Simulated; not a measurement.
# SiSe (SMILES [Si][Se]) at 6 levels

We compute a comparison of 6 runs (HF/STO-3G, B2PLYP/STO-3G, BLYP/STO-3G, UB3LYP/STO-3G, revPBE/STO-3G, CCSD/STO-3G) of SiSe. 

The results are computed with an electronic-structure code.

48 further runs of the same task are left out: 13 that didn't finish, 35 set aside as unsound or not needed.

**1. The system as given**

SiSe has 2 atoms, charge 0, and is taken as a singlet. As SMILES, `[Si][Se]`. The Se2–Si1 distance was set to 3.187 Å, away from the relaxed value.

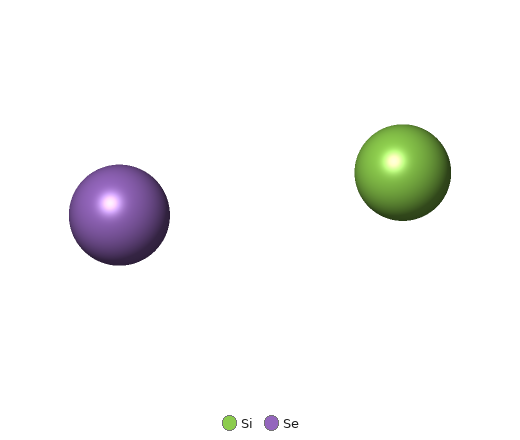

The structure, seen from a chosen angle (silicon green, selenium purple).

**2. A single-point energy at HF/STO-3G (run 1)**

input.yaml reads:

```yaml
crystal:
  periodic: [false, false, false]
  atoms:
    - {symbol: Si, position_ang: [0.000000, 0.000000, -1.062270]}
    - {symbol: Se, position_ang: [0.000000, 0.000000, 2.124530]}
basis:
  gaussian: {orbitals: STO-3G}
hamiltonian: {xc: hf}
accuracy: high
```

Launch:

```
$ dft run input.yaml --threads 1 --pin off --max-ram 2610MiB --events-out events.jsonl --progress --plain --runs-dir runs
```

Log:

```text
Warning: RAYON_NUM_THREADS=1 ignored (pool sized by the plan → 1); use --threads N
Functional definition: HF
  name "HF"
  exchange = exact_x
  correlation = 0
343 factors; integrals over basis functions are off by at most 6.6e-9 eV
mean field evaluation 1: about -72337.8765 eV, gradient 2.1e1 eV
mean field evaluation 2: about -72337.9032 eV, gradient 2.1e1 eV
mean field evaluation 4: about -72345.0631 eV, gradient 2.4e1 eV
mean field evaluation 8: about -72351.9541 eV, gradient 5.6e0 eV
mean field evaluation 16: about -72352.3642 eV, gradient 3.9e-9 eV
mean field evaluation 32: about -72351.6245 eV, gradient 1.1e0 eV
mean field evaluation 64: about -72341.4932 eV, gradient 2.5e1 eV
mean field -72352.36420119 eV, -2658.9003421999 hartree, gradient 1.6e-8 eV, S^2 0.000000; 0 other end points of the search recorded, 0 dependent functions left out
reference -72352.36420119 eV, -2658.9003421999 hartree; 24, 24 occupied and 3, 3 virtual orbitals, 343 factors
Total energy: -72352.36420119 eV, -2658.9003421999 hartree
```

Wall time 0.22 s (1 thread of Arm Neoverse V1, shared host).

**3. The energy at B2PLYP/STO-3G (run 2)**

Changes to input.yaml since step 2:

```diff
@@ -7,3 +7,4 @@
   gaussian: {orbitals: STO-3G}
-hamiltonian: {xc: hf}
+hamiltonian: {xc: {name: B2PLYP}}
 accuracy: high
+correlation: {frozen_orbitals: {Se: 9, Si: 5}}
```

Launch:

```
$ dft run input.yaml --threads 1 --pin off --max-ram 2610MiB --events-out events.jsonl --progress --plain --runs-dir runs
```

Log:

```text
Warning: RAYON_NUM_THREADS=1 ignored (pool sized by the plan → 1); use --threads N
Functional definition: B2PLYP
  name "B2PLYP"
  parameter a = 0.53
  parameter c = 0.27
  exchange = (1 - a)*b88_x + a*exact_x
  correlation = (1 - c)*lyp_c + c*(mp2_os + mp2_ss)
343 factors; integrals over basis functions are off by at most 6.6e-9 eV
mean field evaluation 1: about -72374.2557 eV, gradient 2.4e1 eV
mean field evaluation 2: about -72374.2684 eV, gradient 2.4e1 eV
mean field evaluation 4: about -72375.2138 eV, gradient 2.5e1 eV
mean field evaluation 8: about -72375.2134 eV, gradient 2.5e1 eV
mean field evaluation 16: about -72389.4028 eV, gradient 3.7e-2 eV
mean field evaluation 32: about -72389.2578 eV, gradient 1.4e0 eV
mean field evaluation 64: about -72330.8698 eV, gradient 2.3e1 eV
mean field -72389.40282097 eV, -2660.2614863710 hartree, gradient 2.9e-8 eV, S^2 0.000000; 6 other end points of the search recorded, 0 dependent functions left out; unrestricted orbitals would lower it
14 core orbitals not correlated: weight in the atoms' cores, before any rotation towards them, 1.000 or more for the frozen orbitals, at most 0.000 for the correlated occupied ones
reference -72389.40283842 eV, -2660.2614870125 hartree; 10, 10 occupied and 3, 3 virtual orbitals, 343 factors
second order -4.29525541 eV of doubles, -0.00000000 eV of singles
Total energy: -72390.56255738 eV, -2660.3041058982 hartree
```

Wall time 2.8 s (1 thread of Arm Neoverse V1, shared host); peak memory 0.095 GiB.

Runs 3 to 5 aren't shown in full; the table further down has their settings and results.

**4. A single-point energy at CCSD/STO-3G (run 6)**

molecule.yaml reads:

```yaml
basis:
  gaussian: {orbitals: STO-3G}
crystal:
  periodic: [false, false, false]
  atoms:
    - {symbol: Si, position_ang: [0.000000, 0.000000, -1.062270]}
    - {symbol: Se, position_ang: [0.000000, 0.000000, 2.124530]}
correlation: {method: ccsd, frozen_orbitals: {Se: 9, Si: 5}}
accuracy: high
scf: {omitted_lower_state_checks: [cluster_reference, increment]}
```

Launch:

```
$ dft run molecule.yaml --threads 1 --pin off --max-ram 2610MiB --events-out events.jsonl --progress --plain --runs-dir runs
```

Log:

```text
Warning: RAYON_NUM_THREADS=1 ignored (pool sized by the plan → 1); use --threads N
[... 15 lines left out ...]
14 core orbitals not correlated: weight in the atoms' cores, before any rotation towards them, 1.000 or more for the frozen orbitals, at most 0.000 for the correlated occupied ones
[... 72 lines left out ...]
Total energy: -72353.75525650 eV, -2658.9514625398 hartree
Checks for a lower state left out: cluster_reference, increment
```

Run time: 0.68 s. Hardware: 1 thread of Arm Neoverse V1, shared host.

**5. The series**

```csv
run,level,frozen core orbitals,energy (Eh),wall time
1,HF/STO-3G,–,-2658.900342,0.22 s
2,B2PLYP/STO-3G,14,-2660.304106,2.8 s
3,BLYP/STO-3G,–,-2660.654036,3 s
4,UB3LYP/STO-3G,–,-2660.789494,10 s
5,revPBE/STO-3G,–,-2660.516093,3.3 s
6,CCSD/STO-3G,14,-2658.951463,0.68 s
```

**6. Summary of results**

| quantity | value |
| --- | --- |
| run 6: total energy | -2658.95146 Eh |
| run 6: correlation energy (14 core orbitals frozen) | -51.1 mEh |
| run 6: T1 diagnostic | 0.036 |

Totals of different functionals can't be ranked against each other. In run 6 the T1 diagnostic is large, so a single reference may not serve. In runs 2, 6 the log says that unrestricted orbitals would lower the reference, so the values rest on an unstable closed-shell determinant (other closed-shell runs at this shape may share the fault). In runs 1, 2, 3, 4, 5, 6 the basis is minimal, so the values are rough. Spin contamination of the reference: run 4 ⟨S²⟩ = 1.16. Where it is this large, the reference is a mixture of spin states, and values that rest on it are in doubt. All runs together took 20 s, the longest 10 s.
